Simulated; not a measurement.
Geometry relaxation of CH₅B

The run: geometry relaxation of CH₅B. Method and program: RKS PBE-D4/def2-SVP.

It belongs to a series of runs on one base structure; here: start relaxed. Figures and captions count atoms from 1; the log counts them from 0 in places.

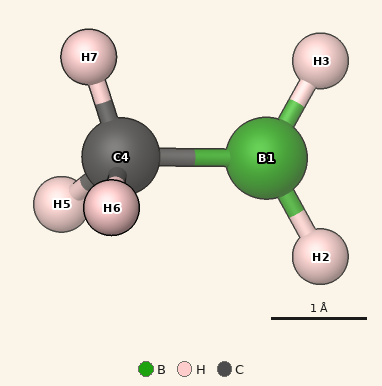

Figure 1. The structure as given in the input (ball-and-stick view, seen at a tilt; atoms are numbered from 1 in the order of the input). Bond lengths as drawn: B–C 1.60 Å, B–H 1.19 Å and C–H 1.11 Å.

Key numbers

```tsv
quantity	value
outcome	converged
total energy	−1789.8103 eV
mean-field energy	−1789.7490 eV
largest force (length of the vector) at the end	0.007 eV/Å
hardware	1 thread of Arm Neoverse V2, 24 GiB of memory available, shared host
wall time	8.9 s
peak memory	0.1 GiB
```

Input file
```yaml
crystal:
  periodic: [false, false, false]
  atoms:
    - { symbol: B, position_ang: [0.0, 0.0, 0.0] }
    - { symbol: H, position_ang: [0.0, 0.0, 1.19] }
    - { symbol: H, position_ang: [1.0305, 0.0, -0.595] }
    - { symbol: C, position_ang: [-1.3856, 0.0, -0.8] }
    - { symbol: H, position_ang: [-1.9458, -0.9305, -0.5708] }
    - { symbol: H, position_ang: [-1.9898, 0.8797, -0.4946] }
    - { symbol: H, position_ang: [-1.1839, 0.0508, -1.8903] }
basis:
  gaussian: { orbitals: def2-SVP }
hamiltonian:
  xc: pbe
  dispersion: d4
relax:
  f_tol: 0.02
  max_steps: 40
```

Launched with:
```bash
dft run input.yaml --threads 1 --pin off --max-ram 2048MiB --backend cpu --events-out ev --progress --plain --runs-dir out
```

Output
```
The last accepted step is kept in [file] (removed where the run ends without a failure and the disk answers)
Engine: dft, aarch64-unknown-linux-gnu
Functional definition: PBE
  parameter kappa = 0.804
  parameter beta = 0.06672455060314922
  exchange = pbe_x(kappa = kappa, mu = beta*pi^2/3)
  correlation = pbe_c(beta = beta)
602 factors; their error is unknown
mean field evaluation 1: about -1783.6826 eV, gradient 4.8e1 eV
mean field evaluation 2: about -1777.6485 eV, gradient 6.4e1 eV
mean field evaluation 4: about -1789.6752 eV, gradient 1.6e0 eV
mean field evaluation 8: about -1789.6661 eV, gradient 2.4e-2 eV
mean field -1789.66614852 eV, -65.7690178789 hartree, gradient 1.0e-5 eV, S^2 0.000000; 0 other end points of the search recorded, 0 dependent functions left out
the calculation of the forces begins
reference -1789.66617789 eV, -65.7690189581 hartree; 8, 8 occupied and 45, 45 virtual orbitals, 602 factors
relax step   1: F+E_penalty+E_count = -1789.72733702 eV  Δ(F+E_penalty+E_count) = +0.000e0 eV  max|allowed force component| = 1.360e0 eV/Å  Δτ_max = 0.0000 Å  (22 SCF iters, accepted)
these checks for a lower state are left out or cut short: starts, cluster_reference, orbital_swaps, neighbouring_geometries, increment
602 factors; their error is unknown
mean field evaluation 16: about -1789.7450 eV, gradient 1.4e-2 eV
mean field -1789.72649657 eV, -65.7712356286 hartree, gradient 2.0e-5 eV, S^2 0.000000; 0 other end points of the search recorded, 0 dependent functions left out
the calculation of the forces begins
reference -1789.72652597 eV, -65.7712367092 hartree; 8, 8 occupied and 45, 45 virtual orbitals, 602 factors
relax step   2: F+E_penalty+E_count = -1789.78767395 eV  Δ(F+E_penalty+E_count) = -6.034e-2 eV  max|allowed force component| = 6.134e-1 eV/Å  Δτ_max = 0.0619 Å  (24 SCF iters, accepted)
these checks for a lower state are left out or cut short: starts, cluster_reference, orbital_swaps, neighbouring_geometries, increment
602 factors; their error is unknown
mean field -1789.73765495 eV, -65.7716456918 hartree, gradient 1.9e-5 eV, S^2 0.000000; 0 other end points of the search recorded, 0 dependent functions left out
the calculation of the forces begins
reference -1789.73768434 eV, -65.7716467718 hartree; 8, 8 occupied and 45, 45 virtual orbitals, 602 factors
relax step   3: F+E_penalty+E_count = -1789.79893941 eV  Δ(F+E_penalty+E_count) = -1.127e-2 eV  max|allowed force component| = 1.766e-1 eV/Å  Δτ_max = 0.0309 Å  (25 SCF iters, accepted)
these checks for a lower state are left out or cut short: starts, cluster_reference, orbital_swaps, neighbouring_geometries, increment
602 factors; their error is unknown
mean field evaluation 32: about -1789.7386 eV, gradient 2.8e-5 eV
mean field -1789.73858955 eV, -65.7716800376 hartree, gradient 2.0e-5 eV, S^2 0.000000; 0 other end points of the search recorded, 0 dependent functions left out
the calculation of the forces begins
reference -1789.73861894 eV, -65.7716811178 hartree; 8, 8 occupied and 45, 45 virtual orbitals, 602 factors
relax step   4: F+E_penalty+E_count = -1789.79983402 eV  Δ(F+E_penalty+E_count) = -8.946e-4 eV  max|allowed force component| = 7.139e-2 eV/Å  Δτ_max = 0.0083 Å  (25 SCF iters, accepted)
these checks for a lower state are left out or cut short: starts, cluster_reference, orbital_swaps, neighbouring_geometries, increment
602 factors; their error is unknown
mean field -1789.74334676 eV, -65.7718548619 hartree, gradient 8.0e-6 eV, S^2 0.000000; 0 other end points of the search recorded, 0 dependent functions left out
the calculation of the forces begins
reference -1789.74337617 eV, -65.7718559426 hartree; 8, 8 occupied and 45, 45 virtual orbitals, 602 factors
relax step   5: F+E_penalty+E_count = -1789.80461637 eV  Δ(F+E_penalty+E_count) = -4.782e-3 eV  max|allowed force component| = 4.146e-2 eV/Å  Δτ_max = 0.1467 Å  (25 SCF iters, accepted)
these checks for a lower state are left out or cut short: starts, cluster_reference, orbital_swaps, neighbouring_geometries, increment
602 factors; their error is unknown
mean field -1789.74392683 eV, -65.7718761789 hartree, gradient 2.1e-5 eV, S^2 0.000000; 0 other end points of the search recorded, 0 dependent functions left out
the calculation of the forces begins
reference -1789.74395624 eV, -65.7718772596 hartree; 8, 8 occupied and 45, 45 virtual orbitals, 602 factors
relax step   6: F+E_penalty+E_count = -1789.80520196 eV  Δ(F+E_penalty+E_count) = -5.856e-4 eV  max|allowed force component| = 2.584e-2 eV/Å  Δτ_max = 0.0110 Å  (25 SCF iters, accepted)
these checks for a lower state are left out or cut short: starts, cluster_reference, orbital_swaps, neighbouring_geometries, increment
602 factors; their error is unknown
mean field -1789.74781110 eV, -65.7720189235 hartree, gradient 2.5e-5 eV, S^2 0.000000; 0 other end points of the search recorded, 0 dependent functions left out
the calculation of the forces begins
reference -1789.74784055 eV, -65.7720200056 hartree; 8, 8 occupied and 45, 45 virtual orbitals, 602 factors
relax step   7: F+E_penalty+E_count = -1789.80910909 eV  Δ(F+E_penalty+E_count) = -3.907e-3 eV  max|allowed force component| = 1.567e-2 eV/Å  Δτ_max = 0.0975 Å  (24 SCF iters, accepted)
these checks for a lower state are left out or cut short: starts, cluster_reference, orbital_swaps, neighbouring_geometries, increment
602 factors; their error is unknown
mean field -1789.73165239 eV, -65.7714251016 hartree, gradient 1.3e-5 eV, S^2 0.000000; 0 other end points of the search recorded, 0 dependent functions left out
the calculation of the forces begins
reference -1789.73168199 eV, -65.7714261895 hartree; 8, 8 occupied and 45, 45 virtual orbitals, 602 factors
relax step   8: F+E_penalty+E_count = -1789.79304569 eV  Δ(F+E_penalty+E_count) = +1.606e-2 eV  max|allowed force component| = 4.026e-1 eV/Å  Δτ_max = 0.1905 Å  (24 SCF iters, rejected (line search))
these checks for a lower state are left out or cut short: starts, cluster_reference, orbital_swaps, neighbouring_geometries, increment
602 factors; their error is unknown
mean field evaluation 64: about -1789.7591 eV, gradient 1.0e0 eV
mean field -1789.74861864 eV, -65.7720486000 hartree, gradient 2.3e-5 eV, S^2 0.000000; 0 other end points of the search recorded, 0 dependent functions left out
the calculation of the forces begins
reference -1789.74864812 eV, -65.7720496831 hartree; 8, 8 occupied and 45, 45 virtual orbitals, 602 factors
relax step   9: F+E_penalty+E_count = -1789.80991754 eV  Δ(F+E_penalty+E_count) = -8.084e-4 eV  max|allowed force component| = 3.858e-2 eV/Å  Δτ_max = 0.0390 Å  (25 SCF iters, accepted)
these checks for a lower state are left out or cut short: starts, cluster_reference, orbital_swaps, neighbouring_geometries, increment
602 factors; their error is unknown
mean field -1789.74835393 eV, -65.7720388721 hartree, gradient 2.3e-5 eV, S^2 0.000000; 0 other end points of the search recorded, 0 dependent functions left out
the calculation of the forces begins
reference -1789.74838345 eV, -65.7720399569 hartree; 8, 8 occupied and 45, 45 virtual orbitals, 602 factors
relax step  10: F+E_penalty+E_count = -1789.80967954 eV  Δ(F+E_penalty+E_count) = +2.380e-4 eV  max|allowed force component| = 8.003e-2 eV/Å  Δτ_max = 0.0452 Å  (25 SCF iters, rejected (line search))
these checks for a lower state are left out or cut short: starts, cluster_reference, orbital_swaps, neighbouring_geometries, increment
602 factors; their error is unknown
mean field -1789.74895798 eV, -65.7720610702 hartree, gradient 2.2e-5 eV, S^2 0.000000; 0 other end points of the search recorded, 0 dependent functions left out
the calculation of the forces begins
reference -1789.74898747 eV, -65.7720621540 hartree; 8, 8 occupied and 45, 45 virtual orbitals, 602 factors
relax step  11: F+E_penalty+E_count = -1789.81026441 eV  Δ(F+E_penalty+E_count) = -3.469e-4 eV  max|allowed force component| = 5.628e-3 eV/Å  Δτ_max = 0.0226 Å  (25 SCF iters, accepted)
602 factors; their error is unknown
mean field evaluation 96: about -1789.7490 eV, gradient 1.5e-3 eV
```

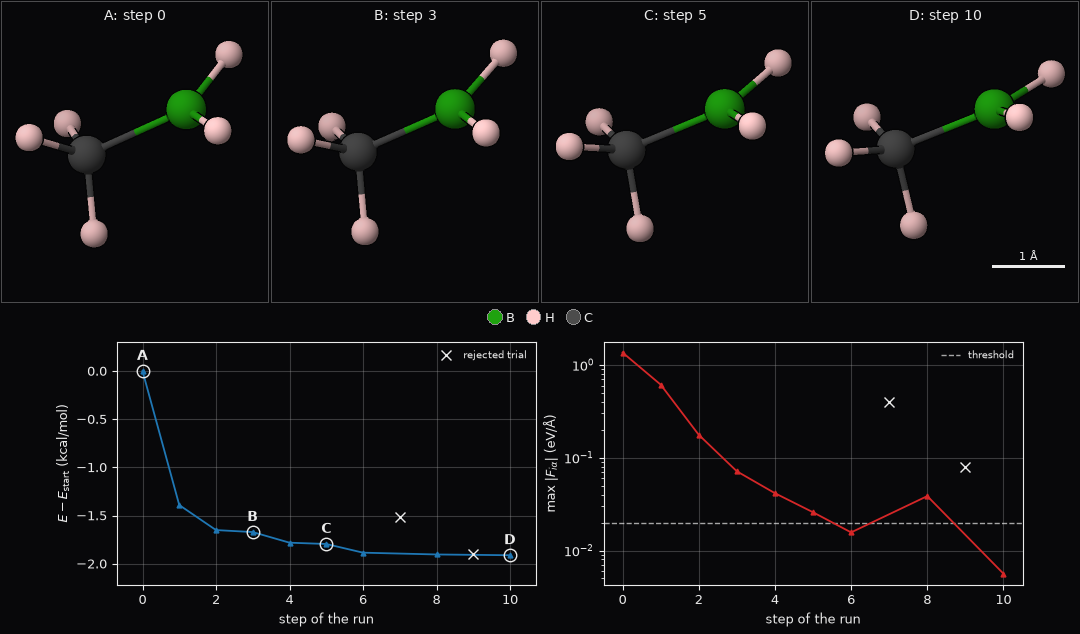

Figure 2. Frames of the relaxation (ball-and-stick view, seen at a tilt) above the curves, on which the letters mark them (the first geometry is step 0 here and step 1 in the log).

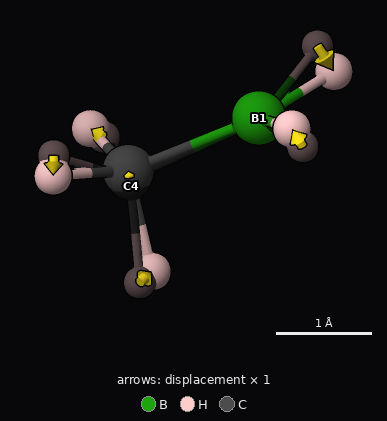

Figure 3. Start (faint) and end (solid) with the displacements as yellow arrows, at true length (ball-and-stick view, seen at a tilt). The two geometries are laid on each other by the best rigid fit. The energy falls by 1.91 kcal/mol in 10 geometry steps. The largest force component goes from 1.4 to 0.0056 eV/Å. The line search rejected the trial steps at points 7, 9 (counted from 0) and went back. The largest move after the best rigid fit is that of H3, 0.33 Å. By element the largest moves are H 0.33 Å, C 0.08 Å, B 0.03 Å. Among the contacts that change: B1–C4 1.600 → 1.556 Å, B1–H2 1.190 → 1.220 Å, C4–H5 1.110 → 1.122 Å. Among the angles that change: B1–C4–H5 109.5° → 101.9°, B1–C4–H7 109.5° → 115.9°, B1–C4–H6 109.5° → 115.8°. (Atoms are counted from 1 in the order of the input.)

```
mean field -1789.74895798 eV, -65.7720610702 hartree, gradient 2.2e-5 eV, S^2 0.000000; 1 other end points of the search recorded, 0 dependent functions left out
the calculation of the forces begins
reference -1789.74898747 eV, -65.7720621540 hartree; 8, 8 occupied and 45, 45 virtual orbitals, 602 factors
Total energy: -1789.81029390 eV, -65.7743151238 hartree
Atom 0 at    -0.017029     0.020760    -0.012882 Å, force    -0.001704    -0.001290     0.001451 eV/Å
Atom 1 at     0.004207     0.242520     1.186546 Å, force     0.002725     0.000980    -0.000298 eV/Å
Atom 2 at     1.024159    -0.318927    -0.550477 Å, force    -0.002982    -0.000582     0.002997 eV/Å
Atom 3 at    -1.351567     0.073521    -0.810329 Å, force    -0.001799    -0.002606    -0.003707 eV/Å
Atom 4 at    -1.742862    -0.969830    -0.675752 Å, force     0.005628     0.003008    -0.002126 eV/Å
Atom 5 at    -2.135871     0.735564    -0.393295 Å, force     0.001380     0.000904     0.001650 eV/Å
Atom 6 at    -1.255636     0.216391    -1.904511 Å, force    -0.003248    -0.000414     0.000033 eV/Å
Dipole moment:    -0.162548    -0.029059    -0.083789 e Å
```

Trajectory as extended XYZ (Å, eV, eV/Å), 11 frames, from step=1 to step=11
```
7
Properties=species:S:1:pos:R:3:forces:R:3 step=1 energy=-1789.72734
B     0.0000    0.0000    0.0000   -1.3598  -0.0187  -0.6460
H     0.0000    0.0000    1.1900    0.0531  -0.0036   0.7044
H     1.0305    0.0000   -0.5950    0.6534  -0.0036  -0.2473
C    -1.3856    0.0000   -0.8000    1.3459   0.0972  -0.0059
H    -1.9458   -0.9305   -0.5708   -0.1835   0.0682   0.0868
H    -1.9898    0.8797   -0.4946   -0.1959  -0.1098   0.0808
H    -1.1839    0.0508   -1.8903   -0.3133  -0.0297   0.0273
7
Properties=species:S:1:pos:R:3:forces:R:3 step=2 energy=-1789.78767
B    -0.0028    0.0016   -0.0065   -0.5493  -0.0190  -0.3937
H    -0.0151   -0.0030    1.2044   -0.0120   0.0005   0.1974
H     1.0650   -0.0030   -0.5772    0.2080   0.0003  -0.0320
C    -1.3599    0.0045   -0.8166    0.6135   0.0724  -0.0187
H    -1.9364   -0.9107   -0.5587   -0.0937  -0.0025   0.0668
H    -1.9872    0.8609   -0.4861   -0.0993  -0.0363   0.0528
H    -1.2383    0.0497   -1.9199   -0.0671  -0.0153   0.1273
7
Properties=species:S:1:pos:R:3:forces:R:3 step=3 energy=-1789.79894
B    -0.0082   -0.0001   -0.0279    0.1556   0.0239   0.1349
H    -0.0437   -0.0042    1.1929    0.0214  -0.0087  -0.0043
H     1.0889   -0.0047   -0.5654   -0.0478  -0.0121   0.0121
C    -1.3414    0.0090   -0.8220   -0.1250   0.0186  -0.1766
H    -1.9279   -0.8972   -0.5408    0.0112  -0.0102   0.0064
H    -1.9864    0.8479   -0.4722    0.0181  -0.0088   0.0018
H    -1.2558    0.0493   -1.9253   -0.0336  -0.0027   0.0257
7
Properties=species:S:1:pos:R:3:forces:R:3 step=4 energy=-1789.79983
B    -0.0062    0.0067   -0.0236    0.0095  -0.0714   0.0043
H    -0.0375   -0.0065    1.1971   -0.0088   0.0243  -0.0113
H     1.0883   -0.0102   -0.5620   -0.0069   0.0187  -0.0018
C    -1.3428    0.0108   -0.8265   -0.0074   0.0351   0.0029
H    -1.9241   -0.8977   -0.5417    0.0121  -0.0076   0.0063
H    -1.9896    0.8471   -0.4749   -0.0034  -0.0007  -0.0025
H    -1.2626    0.0498   -1.9292    0.0050   0.0016   0.0021
7
Properties=species:S:1:pos:R:3:forces:R:3 step=5 energy=-1789.80462
B    -0.0118    0.0112   -0.0217    0.0375   0.0196   0.0089
H    -0.0273    0.1045    1.1950   -0.0191   0.0084   0.0013
H     1.0701   -0.1558   -0.5596   -0.0100  -0.0222  -0.0126
C    -1.3464    0.0481   -0.8230    0.0393   0.0108   0.0129
H    -1.8323   -0.9324   -0.5933   -0.0185  -0.0415   0.0003
H    -2.0649    0.7996   -0.4350   -0.0253   0.0092   0.0036
H    -1.2619    0.1249   -1.9231   -0.0039   0.0157  -0.0144
7
Properties=species:S:1:pos:R:3:forces:R:3 step=6 energy=-1789.80520
B    -0.0101    0.0139   -0.0214    0.0022  -0.0200   0.0047
H    -0.0288    0.1128    1.1949    0.0007   0.0162  -0.0019
H     1.0689   -0.1667   -0.5608   -0.0065  -0.0079  -0.0015
C    -1.3456    0.0487   -0.8221    0.0050   0.0258   0.0121
H    -1.8284   -0.9360   -0.5972    0.0100  -0.0099  -0.0084
H    -2.0688    0.7955   -0.4320   -0.0080  -0.0064  -0.0005
H    -1.2618    0.1319   -1.9222   -0.0033   0.0021  -0.0044
7
Properties=species:S:1:pos:R:3:forces:R:3 step=7 energy=-1789.80911
B    -0.0143    0.0180   -0.0165   -0.0085  -0.0001  -0.0094
H    -0.0123    0.1905    1.1911    0.0057   0.0067   0.0043
H     1.0434   -0.2608   -0.5565   -0.0026  -0.0098   0.0042
C    -1.3490    0.0662   -0.8156    0.0157   0.0129   0.0053
H    -1.7722   -0.9579   -0.6421    0.0013  -0.0004  -0.0040
H    -2.1109    0.7609   -0.4082   -0.0103  -0.0099   0.0044
H    -1.2593    0.1832   -1.9127   -0.0012   0.0006  -0.0049
7
Properties=species:S:1:pos:R:3:forces:R:3 step=8 energy=-1789.79305 accepted=F
B    -0.0231    0.0351   -0.0128    0.2814  -0.1642   0.1207
H     0.0201    0.3310    1.1793    0.0581  -0.0402  -0.1967
H     0.9906   -0.4432   -0.5425   -0.3131   0.2299   0.1716
C    -1.3553    0.1015   -0.8028   -0.2539  -0.3461   0.0121
H    -1.6602   -0.9935   -0.7241    0.0607   0.4026  -0.0396
H    -2.1925    0.6911   -0.3637    0.2182  -0.0897  -0.1222
H    -1.2543    0.2781   -1.8941   -0.0514   0.0077   0.0540
7
Properties=species:S:1:pos:R:3:forces:R:3 step=9 energy=-1789.80992
B    -0.0162    0.0179   -0.0133    0.0081   0.0252  -0.0323
H    -0.0023    0.2249    1.1895   -0.0002  -0.0100  -0.0126
H     1.0326   -0.2981   -0.5530   -0.0255  -0.0065   0.0202
C    -1.3503    0.0713   -0.8137   -0.0054  -0.0149   0.0386
H    -1.7530   -0.9662   -0.6630    0.0098   0.0244  -0.0124
H    -2.1267    0.7449   -0.3981    0.0076  -0.0132  -0.0057
H    -1.2587    0.2053   -1.9092    0.0056  -0.0049   0.0042
7
Properties=species:S:1:pos:R:3:forces:R:3 step=10 energy=-1789.80968 accepted=F
B    -0.0186    0.0269   -0.0148    0.0784  -0.0784   0.0800
H     0.0061    0.2544    1.1861    0.0080   0.0127  -0.0594
H     1.0186   -0.3409   -0.5483   -0.0520   0.0452   0.0194
C    -1.3518    0.0788   -0.8095   -0.0596  -0.0172  -0.0324
H    -1.7274   -0.9732   -0.6822    0.0182   0.0437  -0.0050
H    -2.1450    0.7283   -0.3881    0.0201  -0.0093  -0.0182
H    -1.2566    0.2257   -1.9038   -0.0132   0.0032   0.0155
7
Properties=species:S:1:pos:R:3:forces:R:3 step=11 energy=-1789.81026
B    -0.0170    0.0208   -0.0129   -0.0017  -0.0013   0.0015
H     0.0042    0.2425    1.1865    0.0027   0.0010  -0.0003
H     1.0242   -0.3189   -0.5505   -0.0030  -0.0006   0.0030
C    -1.3516    0.0735   -0.8103   -0.0018  -0.0026  -0.0037
H    -1.7429   -0.9698   -0.6758    0.0056   0.0030  -0.0021
H    -2.1359    0.7356   -0.3933    0.0014   0.0009   0.0016
H    -1.2556    0.2164   -1.9045   -0.0032  -0.0004   0.0000
```
